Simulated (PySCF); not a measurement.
CH7B2FN2: geometry relaxation

- system: CH7B2FN2, SMILES BN(C)B(N)F
- method: PBE0-D3(BJ)/def2-SVP geometry optimisation, gas phase (PySCF 2.14.0)

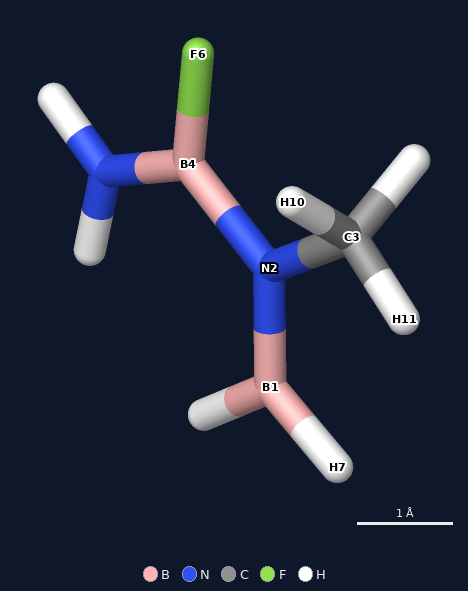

**Figure 1.** The input geometry (stick view, seen at a tilt; atoms are numbered from 1 in the order of the input). Bond lengths as drawn: B–F 1.35 Å, B–H 1.19 Å, B–N 1.35 to 1.48 Å, C–H 1.07 to 1.11 Å, C–N 1.47 Å and H–N 0.98 to 1.00 Å.

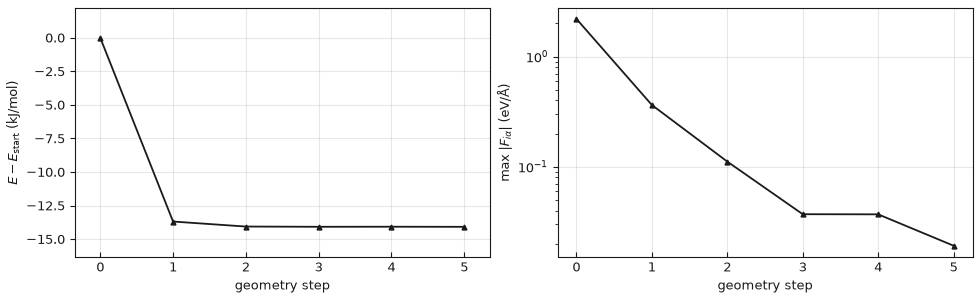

**Figure 2.** Progress of the relaxation, step by step (steps are counted from 0).

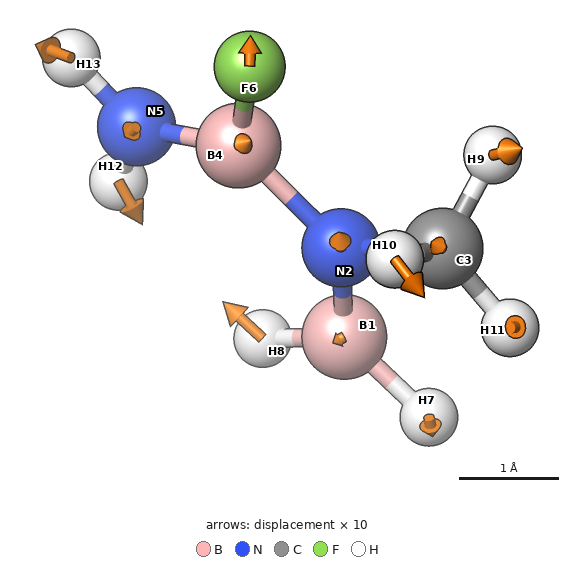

**Figure 3.** The starting structure with the displacements as orange arrows, magnified 10 times (ball-and-stick view, seen at a tilt). The two geometries are laid on each other by the best rigid fit. H8 moves most after the best rigid fit: 0.057 Å. Largest moves by element: H 0.057 Å, F 0.033 Å, N 0.027 Å, B 0.025 Å, C 0.021 Å. Among the contacts that change: B4–N5 1.354 → 1.396 Å, N5–H13 0.978 → 1.010 Å, B1–N2 1.371 → 1.401 Å, C3–H11 1.070 → 1.097 Å. Among the angles that change: H9–C3–H11 111.3° → 108.6°, N2–C3–H10 109.1° → 111.3°. Over 5 geometry steps the energy falls by 14.1 kJ/mol. Largest force component: 2.2 eV/Å at the start, 0.019 eV/Å at the end. (Atoms are counted from 1 in the order of the input.)

These pictures come from the run below.

Input file
```
{"job": {"xc": "PBE0", "basis": "def2-SVP", "d3": "d3bj", "grid": 1, "shake": 0.01, "kind": "geom"}, "charge": 0, "multiplicity": 1}
B     -0.533730     1.129050    -0.932750
N     -0.377560     0.031660    -0.125790
C     -1.515080    -0.848430     0.179190
B      0.919280    -0.350910     0.470280
N      2.091520     0.309440     0.316850
F      0.893770    -1.453070     1.241690
H     -1.607270     1.386330    -1.370880
H      0.369790     1.857770    -1.184720
H     -1.299350    -1.848670    -0.162830
H     -1.640680    -0.910380     1.278260
H     -2.412530    -0.470810    -0.264450
H      2.210240     1.147180    -0.216300
H      2.907430     0.003970     0.761140
```

The first line tells a small driver script what to run in PySCF; the rest is the geometry in Å.

Run as:
```bash
OMP_NUM_THREADS=1 python <driver script> task.json out
```

Output
```
step   0  E = -300.96900335  max force = 0.042740
step   1  E = -300.97421667  max force = 0.007071
step   2  E = -300.97435845  max force = 0.002166
step   3  E = -300.97436533  max force = 0.000721
step   4  E = -300.97436353  max force = 0.000720
step   5  E = -300.97436656  max force = 0.000373
optimisation converged
```

Trajectory as extended XYZ (Å, eV, eV/Å), 6 frames, from step=0 to step=5
```
13
Properties=species:S:1:pos:R:3:forces:R:3 step=0 energy=-8189.78373
B    -0.5337    1.1291   -0.9327   -0.2485   0.6419  -0.3575
N    -0.3776    0.0317   -0.1258    0.3953  -1.1000   0.7391
C    -1.5151   -0.8484    0.1792    1.2896   0.4404   1.1212
B     0.9193   -0.3509    0.4703   -2.1978  -0.8415   0.1107
N     2.0915    0.3094    0.3169    0.3394   1.1866  -0.7655
F     0.8938   -1.4531    1.2417    0.0505  -0.0986   0.0327
H    -1.6073    1.3863   -1.3709   -0.5282   0.1163  -0.2644
H     0.3698    1.8578   -1.1847    0.5671   0.2771  -0.0896
H    -1.2994   -1.8487   -0.1628   -0.0540  -0.7240  -0.3129
H    -1.6407   -0.9104    1.2783   -0.1435  -0.0111  -0.2468
H    -2.4125   -0.4708   -0.2645   -0.7738   0.3268  -0.4654
H     2.2102    1.1472   -0.2163   -0.0932   0.3720  -0.2944
H     2.9074    0.0040    0.7611    1.3970  -0.5860   0.7928
13
Properties=species:S:1:pos:R:3:forces:R:3 step=1 energy=-8189.92559
B    -1.1821    1.0721   -0.8816    0.0149  -0.0869   0.0611
N    -1.0321   -0.0606   -0.0655   -0.0669   0.1281  -0.0628
C    -2.1662   -0.9273    0.2211   -0.2123  -0.0957  -0.1856
B     0.2341   -0.4443    0.5413    0.3636   0.1821  -0.1270
N     1.4421    0.2512    0.3788   -0.0289  -0.2601   0.2247
F     0.2359   -1.5554    1.2946   -0.0265  -0.0395   0.0518
H    -2.2639    1.3371   -1.3521   -0.0214  -0.0052  -0.0041
H    -0.2339    1.7853   -1.1185    0.0386   0.0008   0.0180
H    -1.9817   -1.9576   -0.1302   -0.0317   0.0953   0.0165
H    -2.3679   -0.9866    1.2989    0.0002   0.0139   0.1030
H    -3.0710   -0.5421   -0.2792    0.1787  -0.0624   0.0675
H     1.5292    1.0957   -0.1643   -0.0005   0.0399  -0.0246
H     2.2889   -0.0607    0.8442   -0.2078   0.0897  -0.1384
13
Properties=species:S:1:pos:R:3:forces:R:3 step=2 energy=-8189.92945
B    -1.1756    1.0701   -0.8792   -0.0026  -0.0162   0.0114
N    -1.0325   -0.0635   -0.0674   -0.0244  -0.0001  -0.0121
C    -2.1708   -0.9286    0.2197   -0.0389  -0.0070  -0.0009
B     0.2379   -0.4480    0.5357    0.1114   0.0766  -0.0111
N     1.4389    0.2505    0.3793   -0.0579  -0.0472   0.0340
F     0.2376   -1.5563    1.2951   -0.0196  -0.0357   0.0077
H    -2.2548    1.3428   -1.3534   -0.0035  -0.0031   0.0021
H    -0.2197    1.7777   -1.1069    0.0035   0.0020   0.0017
H    -1.9938   -1.9567   -0.1330    0.0067   0.0124  -0.0004
H    -2.3704   -0.9851    1.3012    0.0095   0.0076  -0.0092
H    -3.0676   -0.5388   -0.2793    0.0150   0.0012   0.0011
H     1.5168    1.0980   -0.1623    0.0118  -0.0019  -0.0023
H     2.2853   -0.0552    0.8380   -0.0109   0.0113  -0.0220
13
Properties=species:S:1:pos:R:3:forces:R:3 step=3 energy=-8189.92964
B    -1.1772    1.0703   -0.8784    0.0078   0.0085  -0.0033
N    -1.0314   -0.0624   -0.0670    0.0033   0.0112  -0.0057
C    -2.1725   -0.9247    0.2176    0.0132  -0.0118   0.0292
B     0.2402   -0.4476    0.5360   -0.0078  -0.0124  -0.0054
N     1.4420    0.2466    0.3839   -0.0371   0.0262  -0.0087
F     0.2351   -1.5604    1.2902   -0.0047  -0.0145   0.0068
H    -2.2588    1.3377   -1.3503    0.0052   0.0089  -0.0028
H    -0.2234    1.7806   -1.1075    0.0034  -0.0001   0.0024
H    -1.9964   -1.9523   -0.1351    0.0027  -0.0079   0.0002
H    -2.3731   -0.9794    1.2989   -0.0011  -0.0021  -0.0086
H    -3.0658   -0.5321   -0.2836   -0.0097   0.0073  -0.0063
H     1.5252    1.0950   -0.1558    0.0013  -0.0036  -0.0028
H     2.2875   -0.0643    0.8386    0.0234  -0.0097   0.0050
13
Properties=species:S:1:pos:R:3:forces:R:3 step=4 energy=-8189.92959
B    -1.1716    1.0722   -0.8767   -0.0025   0.0067  -0.0050
N    -1.0326   -0.0621   -0.0666    0.0080  -0.0058   0.0135
C    -2.1743   -0.9240    0.2177    0.0179   0.0106   0.0036
B     0.2379   -0.4507    0.5369   -0.0370  -0.0268  -0.0162
N     1.4375    0.2454    0.3843    0.0181   0.0207   0.0091
F     0.2314   -1.5667    1.2874    0.0053   0.0166  -0.0058
H    -2.2497    1.3472   -1.3525    0.0019   0.0018   0.0014
H    -0.2130    1.7778   -1.1013   -0.0049   0.0016  -0.0012
H    -1.9974   -1.9516   -0.1345   -0.0017  -0.0080  -0.0002
H    -2.3749   -0.9779    1.2988   -0.0059  -0.0028  -0.0004
H    -3.0667   -0.5308   -0.2844   -0.0160   0.0042  -0.0059
H     1.5191    1.0940   -0.1554   -0.0063  -0.0065  -0.0015
H     2.2856   -0.0660    0.8337    0.0231  -0.0122   0.0085
13
Properties=species:S:1:pos:R:3:forces:R:3 step=5 energy=-8189.92967
B    -1.1705    1.0741   -0.8766   -0.0022   0.0004   0.0004
N    -1.0327   -0.0612   -0.0672    0.0059  -0.0005   0.0052
C    -2.1751   -0.9222    0.2169    0.0040   0.0079  -0.0081
B     0.2373   -0.4522    0.5356   -0.0138  -0.0192   0.0026
N     1.4388    0.2424    0.3866    0.0075   0.0108   0.0062
F     0.2287   -1.5684    1.2854    0.0026   0.0034  -0.0035
H    -2.2481    1.3514   -1.3520   -0.0002  -0.0008   0.0023
H    -0.2114    1.7788   -1.1011   -0.0004   0.0010   0.0000
H    -1.9990   -1.9503   -0.1352   -0.0018   0.0004  -0.0001
H    -2.3764   -0.9767    1.2978   -0.0023   0.0008   0.0019
H    -3.0677   -0.5285   -0.2854   -0.0021   0.0003  -0.0011
H     1.5205    1.0911   -0.1528    0.0049  -0.0011  -0.0021
H     2.2871   -0.0714    0.8353   -0.0021  -0.0033  -0.0036
```

Summary

```tsv
quantity	value
outcome	converged
total energy	−300.974367 hartree
dipole moment	0.97 D
point group	Cs
hardware	1 CPU thread, shared host
wall time	20 s
peak memory	0.52 GiB
```

Hardware: one thread of Intel Xeon 6975P-C. The machine was shared with other jobs.
